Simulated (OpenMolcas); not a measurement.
# GaSiH4F (SMILES [F][GaH][SiH3]): a chain of runs, part 2 of 3

OpenMolcas 26.06. Earlier steps stand in the parts before.

## 5. The energy along one coordinate at SC-NEVPT2(2,2)/ANO-RCC-VDZP (DKH2, RICD fitting, pt2 variant SC-NEVPT2) (run 4)

step4.inp

```
>>> EXPORT MOLCAS_PRINT=2
>>> COPY $CurrDir/step2.RasOrb $Project.RasOrb
>>> ForEach K in (1, 2, 3, 4, 5, 6, 7, 8, 9)
&GATEWAY
Coord = $CurrDir/point$K.xyz
Basis = ANO-RCC-VDZP
Group = NoSym
RICD
&SEWARD
&RASSCF
FileOrb = $Project.RasOrb
Spin = 1
Nactel = 2 0 0
Inactive = 28
Ras2 = 2
OrbListing = Nothing
OrbAppear = Compact
&CASPT2
SC-NEVPT2
Frozen = 15
>>> EndDo
```

Started as:

```bash
$ export MOLCAS_MEM=1860
$ pymolcas step4.inp > step4.log
```

Log:

```text
--- Start Module: gateway ---

                                              &GATEWAY

                       available to each process: 1.9 GB of memory, 1 thread

++    Symmetry information:
      ---------------------

                    Character Table for C1

                             E
                    a        1  x, y, xy, Rz, z, xz, Ry, yz, Rx, I
--

++    Basis set information:
      ----------------------

      Basis set label: F.ANO-RCC...3S2P1D.

      Electronic valence basis set:
      ------------------
      Associated Effective Charge   9.000000 au
      Associated Actual Charge      9.000000 au
      Nuclear Model: Point charge

      Shell  nPrim  nBasis  Cartesian Spherical Contaminant
         s      14       3        X
         p       9       2        X
         d       4       1                 X

      Basis set label: GA.ANO-RCC...5S4P2D.

      Electronic valence basis set:
      ------------------
      Associated Effective Charge  31.000000 au
      Associated Actual Charge     31.000000 au
      Nuclear Model: Point charge

      Shell  nPrim  nBasis  Cartesian Spherical Contaminant
         s      20       5        X
         p      17       4        X
         d      11       2                 X

      Basis set label: SI.ANO-RCC...4S3P1D.

      Electronic valence basis set:
      ------------------
      Associated Effective Charge  14.000000 au
      Associated Actual Charge     14.000000 au
      Nuclear Model: Point charge

      Shell  nPrim  nBasis  Cartesian Spherical Contaminant
         s      17       4        X
         p      12       3        X
         d       5       1                 X

      Basis set label: H.ANO-RCC...2S1P.

      Electronic valence basis set:
      ------------------
      Associated Effective Charge   1.000000 au
      Associated Actual Charge      1.000000 au
      Nuclear Model: Point charge

      Shell  nPrim  nBasis  Cartesian Spherical Contaminant
         s       8       2        X
         p       4       1        X
--

++    Molecular structure info:
      -------------------------

                    ************************************************
                    **** Cartesian Coordinates / bohr, angstrom ****
                    ************************************************

     Center  Label                x              y              z                     x              y              z
        1      F1               0.397400      -3.734930       2.524474              0.210295      -1.976440       1.335894
        2      GA2              0.036094      -0.755890       2.417527              0.019100      -0.400000       1.279300
        3      SI3             -0.056125       0.851889      -1.834546             -0.029700       0.450800      -0.970800
        4      H4              -0.183114       0.444842       5.111142             -0.096900       0.235400       2.704700
        5      H5              -2.260301      -0.237539      -3.196661             -1.196100      -0.125700      -1.691600
        6      H6              -0.272876       3.653596      -1.857601             -0.144400       1.933400      -0.983000
        7      H7               2.298663       0.109793      -3.176252              1.216400       0.058100      -1.680800

                    ***************************************
                    *    InterNuclear Distances / bohr    *
                    ***************************************

               1 F1            2 GA2           3 SI3           4 H4            5 H5            6 H6
    1 F1       0.000000
    2 GA2      3.002775        0.000000
    3 SI3      6.343946        4.546821        0.000000
    4 H4       4.949580        2.957258        6.958764        0.000000
    5 H5       7.212940        6.087793        2.810801        8.590689        0.000000
    6 H6       8.616390        6.149451        2.810174        7.672519        4.569887        0.000000
    7 H7       7.134071        6.095817        2.809965        8.657504        4.572222        4.572767

               7 H7
    7 H7       0.000000

                    *******************************************
                    *    InterNuclear Distances / angstrom    *
                    *******************************************

               1 F1            2 GA2           3 SI3           4 H4            5 H5            6 H6
    1 F1       0.000000
    2 GA2      1.589000        0.000000
    3 SI3      3.357071        2.406074        0.000000
    4 H4       2.619205        1.564914        3.682419        0.000000
    5 H5       3.816924        3.221521        1.487412        4.545997        0.000000
    6 H6       4.559597        3.254150        1.487080        4.060122        2.418280        0.000000
    7 H7       3.775188        3.225767        1.486970        4.581354        2.419516        2.419804

               7 H7
    7 H7       0.000000

                    **************************************
                    *    Valence Bond Angles / degree    *
                    **************************************
                          Atom centers                 Phi
                      5 H5       3 SI3      6 H6       108.78
                      5 H5       3 SI3      7 H7       108.87
                      6 H6       3 SI3      7 H7       108.91
--

            Nuclear Potential Energy            257.27565018 au

--- Stop Module: gateway /rc=_RC_ALL_IS_WELL_ ---
--- Module gateway spent 4 seconds ---

--- Start Module: seward ---

                                              &SEWARD

                       available to each process: 1.9 GB of memory, 1 thread

[... 124 lines left out ...]
                                         RASSCF iterations: Energy and convergence statistics
[... 23 lines left out ...]
      conf/sym  11     Coeff  Weight
[... 24 lines left out ...]
      Final state energy(ies):
[... 101 lines left out ...]
      Spin density orbitals for root   1 are written to the SPDORB.1 file
[... 93 lines left out ...]
      Reference energy:       -2333.6107916420
[... 16 lines left out ...]
      Total energy:           -2334.1598332486
[... 299 lines left out ...]
      Convergence after 12 iterations
[... 16 lines left out ...]
      Natural orbitals and occupation numbers for root  1
[... 23 lines left out ...]
::    RASSCF root number  1 Total energy:  -2333.63255271
[... 110 lines left out ...]
 ###    WARNING: User changed nr of frozen orbitals.                         ###
[... 84 lines left out ...]
      Total energy:           -2334.1837539809
[... 15 lines left out ...]
      Reference weight:           0.87005
[... 305 lines left out ...]
      Note: transformation to natural orbitals
[... 12 lines left out ...]
      *                                                    Final results                                                     *
[... 20 lines left out ...]
      Von Neumann Entropy (Root   1) =  0.09670
[... 155 lines left out ...]
      Imaginary shift                            0.00
[... 40 lines left out ...]
      Reference weight:           0.86753
[... 27 lines left out ...]
::    SC-NEVPT2 Root  1     Total energy:  -2334.17682448
[... 294 lines left out ...]
      printout of CI-coefficients larger than  0.05 for root  1
[... 12 lines left out ...]
++    Final optimization conditions:
[... 46 lines left out ...]
      Dipole Moment (debye):
[... 144 lines left out ...]
 Compute H0 matrices for state    1
[... 29 lines left out ...]
  FINAL SC-NEVPT2 RESULT:
[... 223 lines left out ...]
      Nuclear repulsion energy =  217.30972698
[... 91 lines left out ...]
      energy=   -2333.552046
[... 15 lines left out ...]
      RASSCF energy for state  1                  -2333.55204604
[... 110 lines left out ...]
      Natural orbitals for root   1 are written to the RASORB.1 file
[... 92 lines left out ...]
  FINAL PC-NEVPT2 RESULT:
[... 15 lines left out ...]
      Reference energy:       -2333.5520460383
[... 290 lines left out ...]
                                         RASSCF iterations: Energy and convergence statistics
[... 23 lines left out ...]
      conf/sym  11     Coeff  Weight
[... 24 lines left out ...]
      Final state energy(ies):
[... 98 lines left out ...]
      Spin density orbitals for root   1 are written to the SPDORB.1 file
[... 93 lines left out ...]
      Reference energy:       -2333.5094649312
[... 16 lines left out ...]
      Total energy:           -2334.0531118858
[... 298 lines left out ...]
      Convergence after 19 iterations
[... 16 lines left out ...]
      Natural orbitals and occupation numbers for root  1
[... 23 lines left out ...]
::    RASSCF root number  1 Total energy:  -2333.48083256
[... 108 lines left out ...]
 ###    WARNING: User changed nr of frozen orbitals.                         ###
[... 84 lines left out ...]
      Total energy:           -2333.9971300673
[... 15 lines left out ...]
      Reference weight:           0.87310
[... 304 lines left out ...]
      Note: transformation to natural orbitals
[... 12 lines left out ...]
      *                                                    Final results                                                     *
[... 20 lines left out ...]
      Von Neumann Entropy (Root   1) =  0.96668
[... 152 lines left out ...]
      Imaginary shift                            0.00
[... 40 lines left out ...]
      Reference weight:           0.87729
[... 27 lines left out ...]
::    SC-NEVPT2 Root  1     Total energy:  -2333.97449476
[... 293 lines left out ...]
      printout of CI-coefficients larger than  0.05 for root  1
[... 12 lines left out ...]
++    Final optimization conditions:
[... 46 lines left out ...]
      Dipole Moment (debye):
[... 22 lines left out ...]
                   F1       GA2      SI3      H4       H5       H6       H7
      Nuclear      9.0000  31.0000  14.0000   1.0000   1.0000   1.0000   1.0000
      Electronic  -9.0012 -30.9131 -13.6679  -1.0771  -1.1092  -1.1221  -1.1093

      Total       -0.0012   0.0869   0.3321  -0.0771  -0.1092  -0.1221  -0.1093
--

      Natural Bond Order analysis for root number:  1

++    Natural Bond Order analysis
      ---------------------------
      Based on LoProp computed density
      -------------------------------------------------------------------------------------
      Atom A       Atom B       Bond Order
      -------------------------------------------------------------------------------------
      NBO located      1.000 non-bonded electrons on atom F1
      NBO located      1.000 non-bonded electrons on atom F1
      NBO located      1.001 non-bonded electrons on atom F1
      NBO located      0.997 non-bonded electrons on atom GA2
      NBO located      1.004 non-bonded electrons on atom GA2
      NBO located      1.002 non-bonded electrons on atom GA2
      NBO located      1.000 non-bonded electrons on atom GA2
      NBO located      1.000 non-bonded electrons on atom GA2
      NBO located      1.000 non-bonded electrons on atom GA2
      NBO located      1.000 non-bonded electrons on atom GA2
      NBO located      1.000 non-bonded electrons on atom GA2
      NBO located      1.000 non-bonded electrons on atom GA2
      NBO located      1.000 non-bonded electrons on atom GA2
      NBO located      1.000 non-bonded electrons on atom GA2
      NBO located      1.000 non-bonded electrons on atom GA2
      NBO located      1.000 non-bonded electrons on atom GA2
      NBO located      1.007 non-bonded electrons on atom SI3
      NBO located      1.000 non-bonded electrons on atom SI3
      NBO located      0.999 non-bonded electrons on atom SI3
      NBO located      1.000 non-bonded electrons on atom SI3
      NBO located      1.000 non-bonded electrons on atom SI3
      The remaining    9.835 electrons are to be considered as diffuse
--

--

      Average orbitals are written to the RASORB file
      Natural orbitals for root   1 are written to the RASORB.1 file
      Spin density orbitals for root   1 are written to the SPDORB.1 file

--- Stop Module: rasscf /rc=_RC_ALL_IS_WELL_ ---
--- Module rasscf spent 6 seconds ---

--- Start Module: caspt2 ---

                                              &CASPT2

                       available to each process: 1.9 GB of memory, 1 thread

 ###############################################################################
 ###    WARNING: User changed nr of frozen orbitals.                         ###
 ###############################################################################

++    Wave function specifications:
      -----------------------------

      Number of closed shell electrons          26
      Number of electrons in active shells       2
      Max number of holes in RAS1 space          0
      Max number of electrons in RAS3 space      0
      Number of inactive orbitals               13
      Number of active orbitals                  2
      Number of secondary orbitals              49
      Spin quantum number                      0.0
      State symmetry                             1
      Number of CSFs                             3
      Number of CASSCF root(s) available         1
      NEVPT2 state passed to geometry opt.       1
      A file JOBMIX will be created
      This is a CASSCF or RASSCF reference function
--

++    Orbital specifications:
      -----------------------

      Symmetry species                           1
                                                 a
      Frozen orbitals                           15
      Inactive orbitals                         13
      Active orbitals                            2
      Secondary orbitals                        49
      Deleted orbitals                           0
      Number of basis functions                 79
--

++    NEVPT2 specifications:
      ----------------------

      Type of calculation                        SS-NEVPT2
      Internal contraction for energies          partially and strongly contracted
                                                 (PC-NEVPT2 and SC-NEVPT2)
      Denominator threshold for SC-NEVPT2        1.00E-09
      Fock operator                              state-specific
      0th-order Hamiltonian                      DYALL
      IPEA shift                                 0.00
      Real shift                                 0.00
      Imaginary shift                            0.00
      The input orbitals will be transformed to quasi-canonical
--

--------------------------------------------------------------------------------
 Estimated memory requirements:
  POLY3 :                   250070
  RHS:                      489334
  SIGMA :                   472950
  PRPCTL:                        0
 Available workspace:    232487458

++ NEVPT2 computation for group   1

********************************************************************************
 Multi-State initialization phase begins for group   1
--------------------------------------------------------------------------------
********************************************************************************
 Compute H0 matrices for state    1
--------------------------------------------------------------------------------
--------------------------------------------------------------------------------
 H0 matrices have been computed.

********************************************************************************
  NEVPT2 EQUATION SOLUTION
--------------------------------------------------------------------------------

  Total nr of NEVPT2 parameters:
   Before reduction:      292985
   After  reduction:      286179

 Variance of |WF0>:       2.5343373798
-----------------------------------------------------------------------------------------------------------------------------

  FINAL PC-NEVPT2 RESULT:

      Reference energy:       -2333.4689483998
      E2 (Non-variational):      -0.5013927645
      E2 (Variational):          -0.5013927645
      Total energy:           -2333.9703411643
      Residual norm:              0.0000000000
      Reference weight:           0.87797

      Contributions to the PC-NEVPT2 correlation energy
      Active & Virtual Only:         -0.0000116975
      One Inactive Excited:          -0.0587048967
      Two Inactive Excited:          -0.4426761703

  FINAL SC-NEVPT2 RESULT:

      Reference energy:       -2333.4689483998
      E2 (Non-variational):      -0.5013828539
      E2 (Variational):          -0.5013828539
      Total energy:           -2333.9703312536
      Residual norm:              0.0000000000
      Reference weight:           0.87798

      Contributions to the SC-NEVPT2 correlation energy
      Active & Virtual only:         -0.0000117379
      One Inactive Excited:          -0.0586949875
      Two Inactive Excited:          -0.4426761284

   (Skip denominator check etc. with SC-NEVPT2 wavefunction)

   (Skipping property calculation,
    use PROP keyword to activate)
--

  Total SC-NEVPT2 energies:
::    SC-NEVPT2 Root  1     Total energy:  -2333.97033125

  A NEW JOBIPH FILE NAMED 'JOBMIX' IS PREPARED.
********************************************************************************
--- Stop Module: caspt2 /rc=_RC_ALL_IS_WELL_ ---
--- Module caspt2 spent 1 second ---

>>> END FOREACH

.##################.
.# Happy landing! #.
.##################.

    Timing: Wall=157.03 User=138.77 System=16.85
```

It took 2.6 min on 1 thread of AMD EPYC 7R43 (Zen 3), shared host; peak memory 0.24 GiB.

The scan, from its lowest point:

```
Ga2–F1 (Å)  energy (kJ/mol)
     1.589             62.4
     1.766              0.0
     1.943             17.8
     2.208             94.9
     2.561            211.2
     3.002            342.6
     3.532            490.3
     4.239            549.0
     5.298            559.9
```

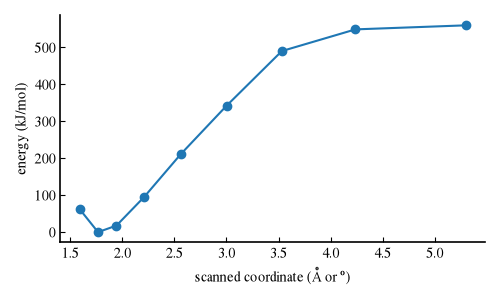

Energy along the scan.

(Part 2 of 3 ends here.)
